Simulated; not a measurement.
# Electron–phonon scattering in MoW in the B2 ordering, part 3 of 4

Each step names its level of theory.

So far, log mean phonon energy ħω_log (meV): step 4 (electron–phonon run: q 2×2×2, k 6×6×6, scattering 8×8×8) 21.1; step 5 (k-mesh 8×8×8, scattering mesh 12×12×12) 20.3.

The structure was built from a prototype and need not be the compound's stable phase.

### 6. Couplings from displaced supercells: supercell 2×2×2, k 8×8×8

Level of this step: DFT PBE, scalar-relativistic, plane waves, PAW.

Displaced supercells give the couplings at their own wavevectors under any functional, without linear response.

File input.yaml:

```yaml
crystal:
  lattice:
    - [3.1723782136, 0.0, 0.0]
    - [0.0, 3.1723782136, 0.0]
    - [0.0, 0.0, 3.1723782136]
  atoms:
    - { symbol: Mo, position: [0.0, 0.0, 0.0] }
    - { symbol: W, position: [0.5, 0.5, 0.5] }
kpoints:
  mp_grid: { grid: [8, 8, 8] }
hamiltonian:
  xc: pbe
scf:
  occupations: { method: methfessel_paxton, width: 0.2 }
output:
  eigenvalues: true
phonons:
  method: fd
  supercell: [2, 2, 2]
  temperatures: { t_max: 1000, t_step: 50 }
  qpath:
    path:
      - [[0.0, 0.0, 0.0], [0.0, 0.5, 0.0], [0.5, 0.5, 0.0], [0.0, 0.0, 0.0], [0.5, 0.5, 0.5], [0.0, 0.5, 0.0]]
      - [[0.5, 0.5, 0.5], [0.5, 0.5, 0.0]]
    npoints: 10
  commensurate_couplings: {}
```

Command:

```
> dft run input.yaml --threads 4 --pin off --max-ram 8192MiB --backend cpu --events-out ev --progress --plain --runs-dir out
```

Numbers of over 12 decimals in the logs are rounded to 6 here.

Log:

```text
[...]
Crystal: 16 atoms, lattice volume = 255.414 Å³
Basis set: ecut = 420 eV, 4945 PW (Γ), exchange–correlation on 90×90×90 points (8 copies of the dense FFT grid, shifted against one another)
Bands: 144, of which v1, the nominal top of the filled ones, is band 112 counted from 1 (111 counted from 0)
Symmetry: 384 space group operations
k-points: 10 of 64
[...]
SCF iter   1: F=—  HF=-122726.879939 eV  |F-HF|=—  |Δ(HF+E_count)|=         —  Δρ=4.05e-8  dr2=4.39e-12  ethr=1.00e-12  ⟨swp⟩=3.0  Hψ=3606  notcnv=0
[...]
SCF iter   2: F=-122726.879939 eV  HF=-122726.879939 eV  |F-HF|=4.37e-11  |Δ(HF+E_count)|=  2.91e-11  S|Δr|=    0.00e0  Δρ=2.30e-8  dr2=1.44e-12  ethr=1.00e-12  ⟨swp⟩=2.8  Hψ=2778  notcnv=0
SCF 1 converged in 2 iterations: F = -122726.879939 eV  dr2 = 1.44e-12
[...]
Crystal: 2 atoms, lattice volume = 31.927 Å³
Basis set: ecut = 420 eV, 619 PW (Γ), exchange–correlation on 48×48×48 points (8 copies of the dense FFT grid, shifted against one another)
Bands: 18, of which v1, the nominal top of the filled ones, is band 14 counted from 1 (13 counted from 0)
Symmetry: 48 space group operations
k-points: 35 of 512
[...]
SCF iter   2: F=-15340.859992 eV  HF=-15340.859992 eV  |F-HF|=1.46e-11  |Δ(HF+E_count)|=   6.65e-7  S|Δr|=    0.00e0  Δρ=2.30e-7  dr2=1.61e-11  ethr=1.00e-12  ⟨swp⟩=4.5  Hψ=2045  notcnv=0
SCF 2 converged in 2 iterations: F = -15340.859992 eV  dr2 = 1.61e-11
[...]
Symmetry: 6 space group operations
k-points: 13 of 64 (time reversal used)
[...]
SCF iter   7: F=-122726.879890 eV  HF=-122726.879890 eV  |F-HF|=1.46e-11  |Δ(HF+E_count)|=  2.91e-11  S|Δr|=    0.00e0  Δρ=1.03e-8  dr2=2.41e-13  ethr=1.00e-12  ⟨swp⟩=5.3  Hψ=6794  notcnv=0
SCF 3 converged in 7 iterations: F = -122726.879890 eV  dr2 = 2.41e-13
Symmetry: 4 space group operations
k-points: 21 of 64 (time reversal used)
[...]
SCF iter   7: F=-122726.879894 eV  HF=-122726.879894 eV  |F-HF|=1.46e-11  |Δ(HF+E_count)|=  1.46e-11  S|Δr|=    0.00e0  Δρ=1.41e-8  dr2=1.66e-12  ethr=1.00e-12  ⟨swp⟩=5.3  Hψ=11109  notcnv=0
SCF 4 converged in 7 iterations: F = -122726.879894 eV  dr2 = 1.66e-12
[...]
SCF converged after 2 iterations
[...]
Free energy (F): -122726.879939 eV
[...]
Internal energy: -122726.875829 eV  (E = F + TS)
E sigma→0 (E₀):  -122726.878911 eV
Entropy (-TS):   -0.004109 eV (-0.257 meV/atom)
Fermi energy:    21.519372 eV
[...]
--- Band table (eV; the first three rows and the last of 10) ---
  k-point 0: bands = [... 108 lower, 21.1020, 21.1020, 21.1020, 21.1020, 22.3489, 22.3489, 22.3489, 22.6195, ... 28 higher]
  k-point 1: bands = [... 108 lower, 21.3604, 21.3604, 21.3839, 21.3839, 21.5988, 21.5988, 21.5990, 21.9238, ... 28 higher]
  k-point 2: bands = [... 108 lower, 20.7014, 20.7014, 20.8588, 20.8588, 21.7301, 21.7301, 22.3831, 22.3831, ... 28 higher]
  k-point 9: bands = [... 108 lower, 18.7153, 18.7153, 18.7153, 18.7153, 23.4639, 23.4639, 23.4639, 23.4639, ... 28 higher]
--- Phonons: 2 displaced members + reference (amplitude 0.0025 Å, Σ member SCF iterations 14) ---
  symmetry images taken by strict's conditions (phonons.symmetry_images: auto; settled by the electron–phonon couplings asked for (phonons.commensurate_couplings))
  ASR residual: 1.460e-4 → 0.000e0 eV/Å²; symmetrization residual: 2.030e-5 eV/Å²
  largest component of a force at the reference: 2.0e-28 eV/Å
  ASR residual per site (eV/Å²): 4.88e-5 1.46e-4
  Γ frequencies (cm⁻¹): 0.00 0.00 0.00 186.52 186.52 186.52
[...]
--- Electron–phonon couplings at the supercell's wavevectors ---
  state of the undisplaced supercell: not shown to be the lowest
  width 0.149 eV: 0.6090 states/eV per spin and cell of the deck; 1.6 effective pairs of levels carry the sum of the wavevector with the fewest (too few for a mean over the Fermi surface: type a denser kpoints.mp_grid, or phonons.commensurate_couplings.mesh where the run serves it)
[...]
the sum of the mean-square elements of a wavevector's modes changes by up to 551 % from one width to the next
  largest symmetry spillage (the part of a state that a symmetry operation carries out of the states read, times the state's relative weight): 3.3e-15; largest part of a state at the Fermi level at other wavevectors: 2.2e-15; largest part that the displaced supercells' bands leave out of one (if empty, times its weight): 4.6e-6; largest element of a rigid motion over the largest of one site's: 1.2e-15
```

The job ended after 18 s (4 threads of Intel Xeon Platinum 8375C at 2.90GHz (Ice Lake), shared host; peak memory 1.5 GiB; 66 s of CPU time).

At the supercell's wavevectors; few wavevectors, no converged lambda. Couplings at the supercell's wavevectors:

| channel | q1 | q2 | q3 | star | mode | omega (meV) | lambda, width 0.149 eV | lambda, width 0.298 eV | <D²> (eV/Å)², width 0.149 eV | <D²> (eV/Å)², width 0.298 eV |
| --- | --- | --- | --- | --- | --- | --- | --- | --- | --- | --- |
| 1 | 0 | 0 | 0 | 1 | 4 | 23.13 | 0.03607 | 0.1598 | 0.1676 | 1.091 |
| 1 | 0 | 0 | 0 | 1 | 5 | 23.13 | 0.03607 | 0.1598 | 0.1676 | 1.091 |
| 1 | 0 | 0 | 0 | 1 | 6 | 23.13 | 0.03607 | 0.1598 | 0.1676 | 1.091 |
| 1 | 0 | 0 | 0.5 | 3 | 1 | 14.2 | 0.04692 | 0.106 | 0.6314 | 1.189 |
| 1 | 0 | 0 | 0.5 | 3 | 2 | 14.2 | 0.04692 | 0.106 | 0.6314 | 1.189 |
| 1 | 0 | 0 | 0.5 | 3 | 3 | 21.02 | 0.03005 | 0.08375 | 0.4625 | 1.075 |
| 1 | 0 | 0 | 0.5 | 3 | 4 | 21.02 | 0.03005 | 0.08375 | 0.4625 | 1.075 |
| 1 | 0 | 0 | 0.5 | 3 | 5 | 22.33 | 0.1484 | 0.1122 | 4.941 | 3.114 |
| 1 | 0 | 0 | 0.5 | 3 | 6 | 32.31 | 0.1196 | 0.09501 | 4.348 | 2.88 |
| 1 | 0 | 0.5 | 0.5 | 3 | 1 | 14.3 | 0.08378 | 0.1956 | 0.5193 | 1.53 |
| 1 | 0 | 0.5 | 0.5 | 3 | 2 | 19.01 | 0.05459 | 0.03765 | 0.5433 | 0.4728 |
| 1 | 0 | 0.5 | 0.5 | 3 | 3 | 19.01 | 0.05459 | 0.03765 | 0.5433 | 0.4728 |
| 1 | 0 | 0.5 | 0.5 | 3 | 4 | 21.3 | 0.02134 | 0.164 | 0.1532 | 1.485 |
| 1 | 0 | 0.5 | 0.5 | 3 | 5 | 31.88 | 0.07253 | 0.06814 | 1.231 | 1.459 |
| 1 | 0 | 0.5 | 0.5 | 3 | 6 | 31.88 | 0.07253 | 0.06814 | 1.231 | 1.459 |
| 1 | 0.5 | 0.5 | 0.5 | 1 | 1 | 20.29 | 0.02915 | 0.05936 | 0.7393 | 1.245 |
| 1 | 0.5 | 0.5 | 0.5 | 1 | 2 | 20.29 | 0.02915 | 0.05936 | 0.7393 | 1.245 |
| 1 | 0.5 | 0.5 | 0.5 | 1 | 3 | 20.29 | 0.02915 | 0.05936 | 0.7393 | 1.245 |
| 1 | 0.5 | 0.5 | 0.5 | 1 | 4 | 29.12 | 0.08441 | 0.0804 | 2.302 | 1.814 |
| 1 | 0.5 | 0.5 | 0.5 | 1 | 5 | 29.12 | 0.08441 | 0.0804 | 2.302 | 1.814 |
| 1 | 0.5 | 0.5 | 0.5 | 1 | 6 | 29.12 | 0.08441 | 0.0804 | 2.302 | 1.814 |

Among the solved wavevectors the lowest mode, translations apart, is 114 cm⁻¹, so these are real on this k mesh.

### 7. Tight relaxation (PBE+D3(BJ), PAW)

The cell is relaxed again with the dispersion correction; in a dense metal this tests the correction and need not improve the cell.

This step: DFT PBE+D3(BJ), spin-orbit coupling, plane waves, PAW.

input.yaml, the sections that differ from step 6:

```yaml
kpoints:
  mp_grid: { grid: [10, 10, 10] }
hamiltonian:
  xc: pbe
  dispersion: d3bj
  pseudopotentials: { kind: paw_fr }
output:
  forces: true
  stress: true
  eigenvalues: true
magnetization:
  noncollinear: true
  spin_orbit: true
relax:
  adjacent_minimum: "off"
  f_tol: 0.001
  max_steps: 60
  cell: { stress_tol: 0.01 }
# crystal, scf: as in step 6
# phonons: removed
```

Log:

```text
[the first part of the log is left out]
  E_xc         = -450.809478
  E_vxc        = -468.636407  (∫ρ·V_xc dr)
  E_paw        = -11785.367830  (= ΣΔE_a)
  E_vpaw       = -267.482470  (= ΣTr[D̂ρ^β])
  E_aug_tail   = -0.000018  (compensation charges beyond the density's cutoff)
  E_ewald      = -3266.358859
  E_disp       = -1.429526  (pairwise vdW)
  E_smearing   = -0.001513  (= −TS)
  E_closure    = -0.000000  (closes the sum)
  Σ components = -15368.097745   (vs F -15368.097745, Δ=0.00e0)
[...]
--- Stress (GPa, compression-positive) ---
       -0.007280       0.000000      -0.000000
        0.000000      -0.007280      -0.000000
        0.000000      -0.000000      -0.007280
  P = ⅓ Tr σ = -0.0073 GPa (-0.073 kbar)
--- Band table (eV; the first three rows and the last of 56) ---
[...]
--- Relaxed structure (4 steps of the walk, 3 accepted, 1 SCFs on fresh bases) ---
[...]
cell:  # Å, volume = 31.0929 Å³
    - [3.144517, 0, 0]
    - [0, 3.144517, 0.0]
    - [0, 0.0, 3.144517]
  atoms:
    - { symbol: Mo, position: [0, 0, 0] }
    - { symbol: W, position: [0.500000, 0.500000, 0.500000] }
```

It took 12 s on 4 threads; peak memory 0.61 GiB.

The steps of the relaxation:

```
step  energy less that of the first step (eV)  largest force component (eV/Å)  pressure (GPa)  volume (Å³)
   1                                   0.0000                          0.0000           -7.41        31.93
   2                                   0.1273                          0.0000           23.97        28.99
   3                                  -0.0198                          0.0000           -0.83        31.18
   4                                  -0.0201                          0.0000           -0.01        31.09
   5                                  -0.0197                          0.0000           -0.01        31.09
```

The log counts 1 steps on a newly chosen plane-wave basis, not all of them marked here; energy and pressure can jump at such steps. Relaxation step 2 was tried and not accepted.

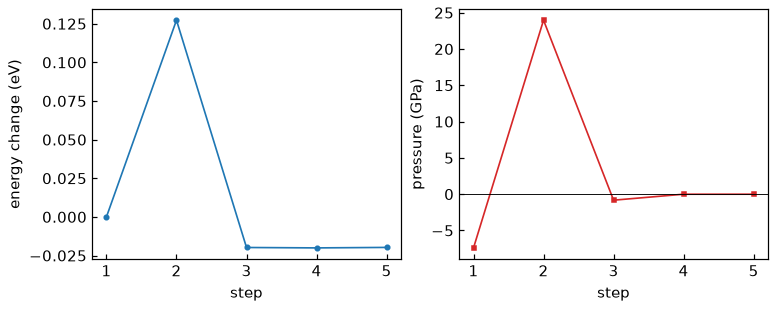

Energy and pressure along the relaxation.

```csv
"conventional cell, symmetrised",before,after,change
a (Å),3.172,3.145,-0.9 %
b (Å),3.172,3.145,-0.9 %
c (Å),3.172,3.145,-0.9 %
volume (Å³/atom),15.96,15.55,-2.6 %
```

The relaxed structure:

```xyz
2
Lattice="3.1445 0.0000 0.0000 0.0000 3.1445 0.0000 0.0000 0.0000 3.1445" Properties=species:S:1:pos:R:3 pbc="T T T"
Mo    0.0000    0.0000    0.0000
W     1.5723    1.5723    1.5723
```

Numbers from this step:

```yaml
pressure: -0.007280 GPa
volume_per_atom: 15.55 Å³
```

The largest force is now zero by symmetry and the largest stress component 0.0073 GPa, small enough for phonons.

### 8. Electron–phonon run: D3(BJ) dispersion, spin–orbit coupling

Spin–orbit coupling splits bands near the Fermi level of heavy elements; the run uses the base functional.

input.yaml, the sections that differ from step 7:

```yaml
crystal:
  lattice:
    - [3.144516587, 0.0, 0.0]
    - [0.0, 3.144516587, 0.0]
    - [0.0, 0.0, 3.144516587]
  atoms:
    - { symbol: Mo, position: [0.0, 0.0, 0.0] }
    - { symbol: W, position: [0.5, 0.5, 0.5] }
kpoints:
  mp_grid: { grid: [6, 6, 6] }
output:
  eigenvalues: true
phonons:
  method: dfpt
  qmesh: [2, 2, 2]
  temperatures: { t_max: 1000, t_step: 50 }
  qpath:
    path:
      - [[0.0, 0.0, 0.0], [0.0, 0.5, 0.0], [0.5, 0.5, 0.0], [0.0, 0.0, 0.0], [0.5, 0.5, 0.5], [0.0, 0.5, 0.0]]
      - [[0.5, 0.5, 0.5], [0.5, 0.5, 0.0]]
    npoints: 10
  electrical_resistivity:
    mesh: [8, 8, 8]
    temperatures: [20.0, 50.0, 77.0, 100.0, 150.0, 200.0, 300.0, 400.0, 600.0, 800.0]
  electron_occupations: "off"
# hamiltonian, scf, magnetization: as in step 7
# relax: removed
```

Log:

```text
[...]
non-collinear run that drives no moment, with spin-orbit: no starting moment large enough to seed its density (crystal.atoms[].spin), no starting occupations that ask for one, no magnetisation constraint and no magnetic field, so the semilocal B_xc is pinned to zero
Crystal: 2 atoms, lattice volume = 31.093 Å³
Basis set: ecut = 420 eV, 619 PW (Γ), exchange–correlation on 48×48×48 points (8 copies of the dense FFT grid, shifted against one another)
Bands: 36, of which v1, the nominal top of the filled ones, is band 28 counted from 1 (27 counted from 0)
Symmetry: 48 space group operations + 48 with time reversal
k-points: 20 of 216
Projection manifold: j_resolved (fully-relativistic pseudo-atomic orbitals)
[...]
SCF iter   1: F=—  HF=-15369.018130 eV  |F-HF|=—  |Δ(HF+E_count)|=         —  Δρ=9.69e-2  dr2=3.52e0  dr2_m=0.00e0 (ungated)  ethr=3.10e-3  |M|=0.00e0 ∫|m|=0.00e0 μB  |m|>n=0.0e0 m-floor=0.0e0 τ_xc=0.0e0  β_m=0.30  ⟨swp⟩=5.5  Hψ=1585  notcnv=0
[...]
SCF iter   9: F=-15368.134092 eV  HF=-15368.134092 eV  |F-HF|=5.46e-12  |Δ(HF+E_count)|=  8.91e-11  S|Δr|=    0.00e0  Δρ=3.69e-7  dr2=6.51e-12  dr2_m=0.00e0 (ungated)  ethr=1.00e-12  |M|=0.00e0 ∫|m|=0.00e0 μB  |m|>n=0.0e0 m-floor=0.0e0 τ_xc=0.0e0  ⟨swp⟩=9.1  Hψ=2194  notcnv=0
SCF 1 converged in 9 iterations: F = -15368.134092 eV  dr2 = 6.51e-12
[...]
Projection manifold: j_resolved (fully-relativistic pseudo-atomic orbitals)
[...]
SCF iter   3: F=-15368.134092 eV  HF=-15368.134092 eV  |F-HF|=0.00e0  |Δ(HF+E_count)|=    0.00e0  S|Δr|=    0.00e0  Δρ=2.71e-7  dr2=4.30e-12  dr2_m=0.00e0 (ungated)  ethr=1.00e-12  |M|=0.00e0 ∫|m|=0.00e0 μB  |m|>n=0.0e0 m-floor=0.0e0 τ_xc=0.0e0  ⟨swp⟩=2.0  Hψ=905  notcnv=0
SCF 2 converged in 3 iterations: F = -15368.134092 eV  dr2 = 4.30e-12
[...]
Projection manifold: j_resolved (fully-relativistic pseudo-atomic orbitals)
SCF iter   1: F=—  HF=-15369.018130 eV  |F-HF|=—  |Δ(HF+E_count)|=         —  Δρ=9.69e-2  dr2=3.52e0  dr2_m=0.00e0 (ungated)  ethr=3.10e-3  |M|=0.00e0 ∫|m|=0.00e0 μB  |m|>n=0.0e0 m-floor=0.0e0 τ_xc=0.0e0  β_m=0.30  ⟨swp⟩=5.5  Hψ=1585  notcnv=0
[...]
SCF iter   9: F=-15368.134092 eV  HF=-15368.134092 eV  |F-HF|=1.82e-12  |Δ(HF+E_count)|=  8.91e-11  S|Δr|=    0.00e0  Δρ=3.68e-7  dr2=6.50e-12  dr2_m=0.00e0 (ungated)  ethr=1.00e-12  |M|=0.00e0 ∫|m|=0.00e0 μB  |m|>n=0.0e0 m-floor=0.0e0 τ_xc=0.0e0  ⟨swp⟩=2.6  Hψ=1337  notcnv=0
SCF 3 converged in 9 iterations: F = -15368.134092 eV  dr2 = 6.50e-12
[...]
SCF converged after 9 iterations
[...]
Magnetization: |M| = 0.0000 μB,  M = (+0.0000, +0.0000, +0.0000) μB
Absolute magnetization: 0.0000 μB (∫|m|)
  site 0: m = (+0.0000, +0.0000, +0.0000) μB, |m| = 0.0000 μB  (R = 1.12 Å)
  site 1: m = (+0.0000, +0.0000, +0.0000) μB, |m| = 0.0000 μB  (R = 1.12 Å)
Free energy (F): -15368.134092 eV
[...]
Internal energy: -15368.142030 eV  (E = F + TS)
E sigma→0 (E₀):  -15368.136076 eV
Entropy (-TS):   0.007938 eV (3.969 meV/atom)
Fermi energy:    22.282032 eV
[...]
--- Band table (eV; the first three rows and the last of 20) ---
  k-point 0: bands = [... 24 lower, 20.7637, 20.7637, 21.0634, 21.0634, 24.1833, 24.1833, 24.1833, 24.1833, ... 4 higher]
  k-point 1: bands = [... 24 lower, 20.8604, 20.8604, 21.2186, 21.2186, 23.3083, 23.3083, 24.4623, 24.4623, ... 4 higher]
  k-point 2: bands = [... 24 lower, 20.9947, 20.9947, 21.3906, 21.3906, 22.0593, 22.0593, 22.8179, 22.8179, ... 4 higher]
  k-point 19: bands = [... 24 lower, 19.5247, 19.5247, 19.5247, 19.5247, 24.6842, 24.6842, 24.6842, 24.6842, ... 4 higher]
[...]
ASR residual: 1.578e-4 → 0.000e0 eV/Å²; symmetrization residual: 3.044e-7 eV/Å²
  pairwise dispersion correction: d3bj (s6 = 1.0, s8 = 0.7875, a1 = 0.4289, a2_bohr = 4.4407), with the weights of each atom's references fixed at the reference crystal's, and the forces and stress that the weights' published response gives there kept as a pressure on the atom's counted neighbours (hamiltonian.dispersion)
  ASR residual per site (eV/Å²): 5.97e-5 1.58e-4
  Γ frequencies (cm⁻¹): 0.00 0.00 0.00 193.18 193.18 193.18
--- Phonons (arbitrary-q DFPT): 4 irreducible q on the 2×2×2 mesh ---
[...]
interpolated dispersion: 62 rows × 6 modes
[...]
--- Electrical resistivity: potentials and phonons of a 2×2×2 supercell ---
[...]
at the Fermi level of each mesh (of a tensor a third of its trace):
[...]
8×8×8                     0.4724              6.7529    0.3143    0.2805          22.158
          4×4×4                     0.3192              4.8578    0.2195    0.2001          22.074
  resistivity on the deck's mesh, µΩ·cm:
[...]
20.00     1.3862e-3              no     1.3862e-3     1.3862e-3     1.3862e-3       2.6612e-3         1.7440e-3
     50.00     1.4834e-1              no     1.4834e-1     1.4834e-1     1.4834e-1       2.2045e-1         1.6048e-1
     77.00     6.3621e-1              no     6.3621e-1     6.3621e-1     6.3621e-1       8.0069e-1         6.8596e-1
    100.00      1.2275e0              no      1.2275e0      1.2275e0      1.2275e0        1.4324e0          1.3258e0
    150.00      2.6501e0              no      2.6501e0      2.6501e0      2.6501e0        2.8892e0          2.8631e0
    200.00      4.0435e0              no      4.0435e0      4.0435e0      4.0435e0        4.3231e0          4.3637e0
    300.00      6.6675e0              no      6.6675e0      6.6675e0      6.6675e0        7.0929e0          7.1846e0
    400.00      9.1530e0              no      9.1530e0      9.1530e0      9.1530e0        9.7974e0          9.8537e0
    600.00      1.3888e1              no      1.3888e1      1.3888e1      1.3888e1        1.5148e1          1.4933e1
    800.00      1.8417e1              no      1.8417e1      1.8417e1      1.8417e1        2.0473e1          1.9777e1
[...]
vibrations of 8 cells: unjudged by the run; compare a larger repeat
[...]
```

It took 56 s on 4 threads; peak memory 0.85 GiB.

This step gave:

* zero point energy: 0.06962 eV/cell
* highest frequency, solved or plainly interpolated: 280.6 cm⁻¹
* Debye temperature (second moment): 361 K
* resistivity at 300 K: 6.667 μΩ cm
* coupling constant λ: 0.3143
* density of states at the Fermi level: 0.4724 states/eV a spin and cell
* log mean phonon energy ħω_log: 22.16 meV
* transport coupling constant λ_tr: 0.2805, 0.2805, 0.2805 (xx, yy, zz)
* Drude plasma energy: 6.753, 6.753, 6.753 eV (xx, yy, zz)
* resistivity times mean free path: 8.653, 8.653, 8.653 × 10⁻¹⁶ Ω m² (xx, yy, zz)
* second-moment phonon energy ħω₂: 23.76 meV, from the broadened α²F curve
* coupling λ by branch: 0.0537, 0.0358, 0.0468, 0.0755, 0.0577, 0.0449 (branches by rank of frequency)

Resistivity, by row:

```
T (K)  ρ_xx (μΩ cm)      ρ_yy      ρ_zz  ρ by Ziman's lowest order, mean  ρ by relaxation times, mean  within 2 % of the coarser mesh
   20      0.001386  0.001386  0.001386                         0.002661                     0.001744                              no
   50        0.1483    0.1483    0.1483                           0.2205                       0.1605                              no
   77        0.6362    0.6362    0.6362                           0.8007                        0.686                              no
  100         1.227     1.227     1.227                            1.432                        1.326                              no
  150          2.65      2.65      2.65                            2.889                        2.863                              no
  200         4.043     4.043     4.043                            4.323                        4.364                              no
  300         6.667     6.667     6.667                            7.093                        7.185                              no
  400         9.153     9.153     9.153                            9.797                        9.854                              no
  600         13.89     13.89     13.89                            15.15                        14.93                              no
  800         18.42     18.42     18.42                            20.47                        19.78                              no
```

By its own test the run is not converged in the mesh. λ = 0.314 and 6.67 μΩ cm at 300 K, against 0.335 and 6.89 in the run with q 2×2×2, k 6×6×6, scattering 8×8×8 (-6.3 % and -3.2 %). The run's own test puts 30 % between its two finest meshes on the component of the resistivity at 300 K that moves most, more than that change; on the next coarser mesh the mean ρ changes by -4.8 % between the two runs, against -3.2 % on the finest. By the run's own test λ moves by 30 % between its two finest scattering meshes.

(Part 3 of 4 ends here.)

[Logs are printed without paths, hosts, clocks, repeated set-up lines and the standing remarks that a program may print on its own settings, such as how far it seeks lower states.]

[Hosts, paths, dates, database ids (printed as entryN), source tags and the programs' standing remarks are cut or masked in the printed files.]
